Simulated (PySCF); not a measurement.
C$_{4}$H$_{7}$F$_{2}$NSi

The calculation's input:

```
{"job": {"kind": "uv", "xc": "PBE0", "basis": "def2-SVPD", "nstates": 8, "ntriplets": 3}, "charge": 0, "multiplicity": 1}
C      1.713297     0.147823     0.125919
C      0.703556    -0.547007    -0.775776
C     -0.698297    -0.576720    -0.156018
F     -1.551450    -1.238991    -1.053933
C     -0.686397    -1.322628     1.077848
N     -0.675842    -1.881807     2.075467
Si    -1.496405     1.168897     0.130015
F     -0.945828     2.073571    -1.079435
H      1.453511     1.196222     0.261615
H      1.751946    -0.330959     1.102653
H      2.702623     0.097374    -0.321924
H      0.634057    -0.030195    -1.735331
H      1.018356    -1.576572    -0.969161
H     -2.928107     1.045196    -0.050122
H     -0.999434     1.783783     1.346271
```

Run with:

```sh
OMP_NUM_THREADS=1 python probes_run.py task.json out
```

Geometry: GFN2-xTB.

Method: PySCF, PBE0/def2-SVPD, SCF density, gas phase.

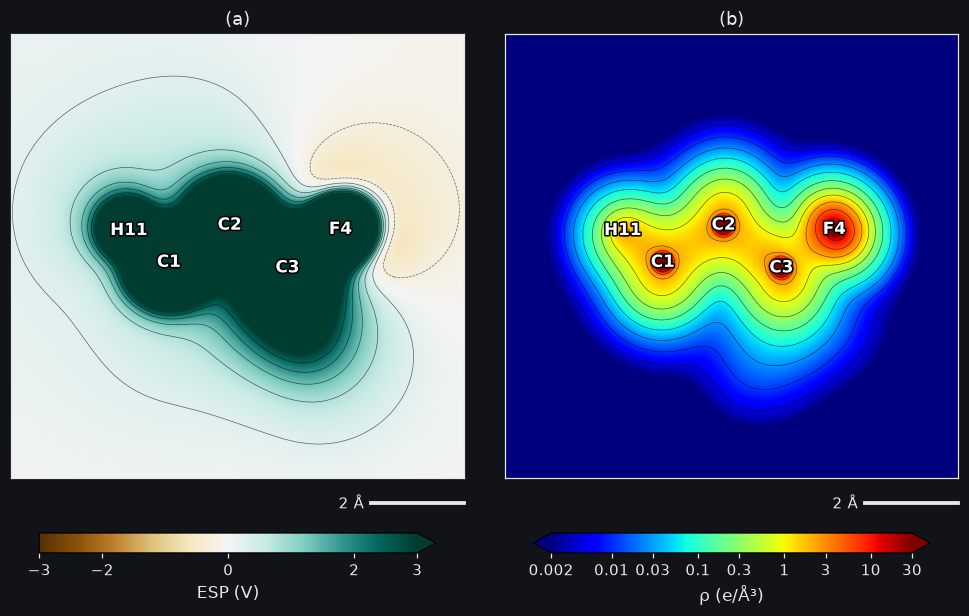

Figure 1. (a) electrostatic potential; (b) electron density on the plane of atoms C1, C2 and C3.

### What do the fields say about this system?

The plane passes through C, F and H nuclei. C–F (1.40 Å): the density is about 1.9 e/Å³ at the midpoint, with its minimum of 1.5 e/Å³ about 0.5 Å from C. C–H (1.09 Å): ρ at the midpoint is about 2 e/Å³. C–C (1.52 Å): ρ is about 1.6 e/Å³ halfway. In this plane, outside the dense part of the molecule, the potential is most negative (−0.6 V) near F4.

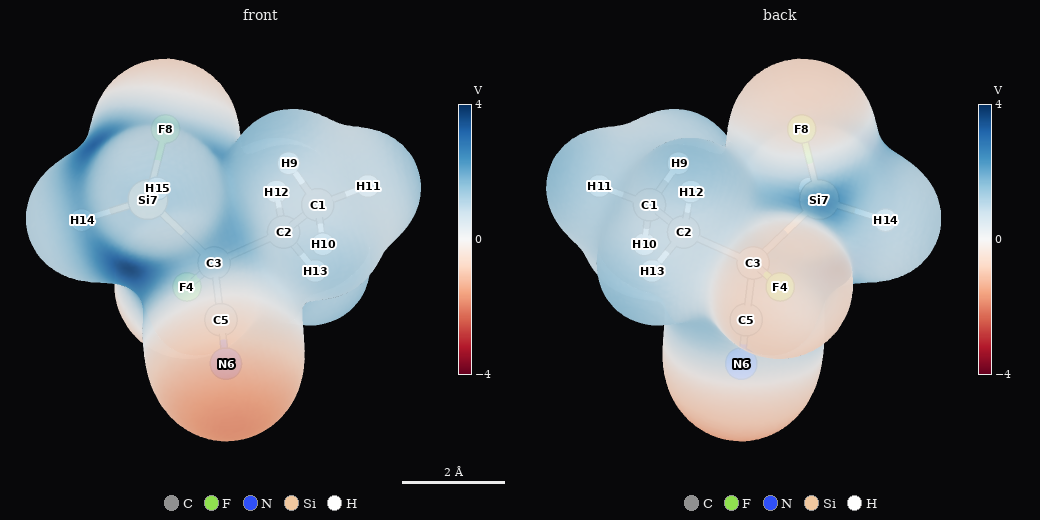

Figure 2. The molecular electrostatic potential painted on the density surface at 0.004 e/bohr³, seen from the front and from behind; red is negative and blue positive.

### Where is the surface potential most negative and most positive?

The most negative region (about −1.7 V) lies over N6, the most positive (about +3.2 V) over Si7. N6 is a likely acceptor of a hydrogen bond.

Run time: the TDDFT PBE0/def2-SVPD run behind this (15 atoms in its input) took 57 s of wall time on one thread of Arm Neoverse V1, with a peak memory of 0.85 GiB. The host was shared with other jobs.
